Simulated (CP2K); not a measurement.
Consider cyclopentanone at its PBE geometry (Å).

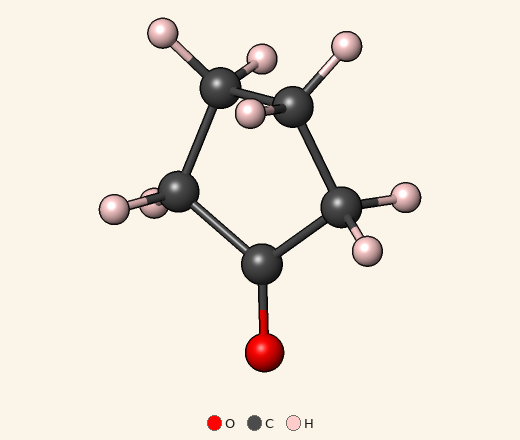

The molecule (oxygen red, carbon dark grey, hydrogen pink).

```xyz
14

O     1.1043    2.2933   -0.4052
C     0.5808    1.2076   -0.2146
C     1.3187   -0.1226   -0.0411
C     0.2237   -1.1957   -0.1261
C    -1.0357   -0.4890    0.4267
C    -0.9235    0.9456   -0.1086
H     2.1359   -0.2157   -0.7668
H     1.7830   -0.1043    0.9596
H     0.4700   -2.1117    0.4251
H     0.0596   -1.4820   -1.1760
H    -1.0029   -0.4808    1.5270
H    -1.9657   -0.9916    0.1336
H    -1.3362    1.0265   -1.1283
H    -1.4119    1.7205    0.4945
```

Method: CP2K XAS_TDP, all-electron GAPW, PBEh(45%), aug-cc-pVDZ, TDA, no relativity.

Q: Predict the bright core excitations at the C K edge.

Leading lines: C2 281.79 eV, C3 284.04 eV and C4 283.95 eV. The leading line of an atom is its first one with 35 % of the strongest within 2.5 eV of its lowest line over the strength cut. 

The first six lines of each atom computed with a strength over 0.0015:

```tsv
atom	energy (eV)	states	strength, one atom
C2 (bonded to 2 C and O)	281.79	1	0.0707
	288.19	1	0.0015
	288.31	1	0.0045
	288.57	1	0.0040
	289.22	1	0.0269
	289.69	2	0.0079
C3 (bonded to 2 C and 2 H), 2 alike	284.04	1	0.0089
	284.74	1	0.0162
	285.05	1	0.0043
	285.69	1	0.0062
	285.87	1	0.0042
	285.95	1	0.0026
C4 (bonded to 2 C and 2 H), 2 alike	283.80	1	0.0046
	283.95	1	0.0088
	284.62	1	0.0173
	285.07	1	0.0022
	285.80	1	0.0026
	285.93	1	0.0021
```

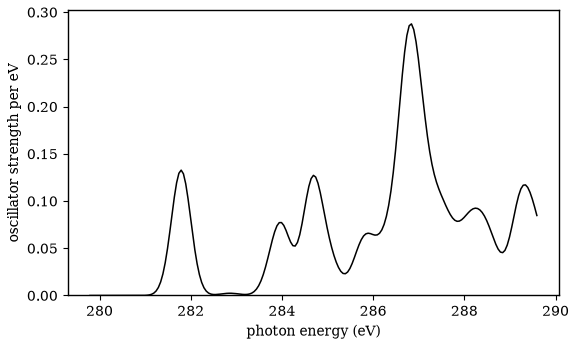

All atoms added, broadened by 0.5 eV.

Lines are vertical, at one geometry, with no vibrational structure. Without a correction of the core level, line positions, and the gaps between valence and Rydberg lines, follow the share of exact exchange. At this level such K lines come out 3 to 6 eV under measured ones. These values hold no scalar relativity, about 0.1 eV for C 1s. Rydberg lines, and the discretised continuum above threshold, depend on the basis and the box.

Run time: 89 s on 2 threads of Arm Neoverse V2, shared host (CP2K, core-level spectrum, PBEh(45%), all-electron, C5H8O, 14 atoms, basis aug-cc-pVDZ).

[Banner, clock and machine lines of the logs are left out without a mark of their own.]

[Logs are printed without paths, hosts, clocks, repeated set-up lines and the standing remarks that a program may print on its own settings, such as how far it seeks lower states.]

[Hosts, paths, dates, database ids (printed as entryN), source tags and the programs' standing remarks are cut or masked in the printed files.]
